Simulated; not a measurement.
# La on Cu(110): the work function

The potential energy of an electron, averaged over planes parallel to the surface, for a clean slab of Cu(110) and one with La on its upper face (PBE). Zero is each slab's Fermi level.

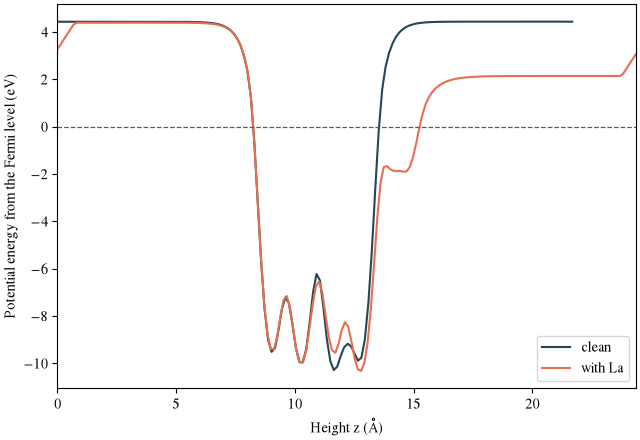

There is one La atom to 36.9 Å² of surface. La lowers the work function of the covered face from 4.43 to 2.14 eV; the bare lower face of the same slab stays at 4.39 eV. A drop means that the layer carries a dipole with its positive end outwards, of 0.47 e Å for each adsorbate. The slopes at the cell's edges are the counter-step of the dipole correction.

Unless a measurement is named, the values are calculated.

Run times and hardware (PBE, cutoff 420 eV), all on 4 threads of Intel Xeon Platinum 8259CL at 2.50GHz (Skylake/Cascade Lake), shared host:

| run | formula | atoms | k-mesh | wall time |
| --- | --- | --- | --- | --- |
| relaxation of atoms | Cu | 4 | 12×12×1 | 45 s |
| relaxation of atoms and DOS | LaCu16 | 17 | 6×6×1 | 15 min |
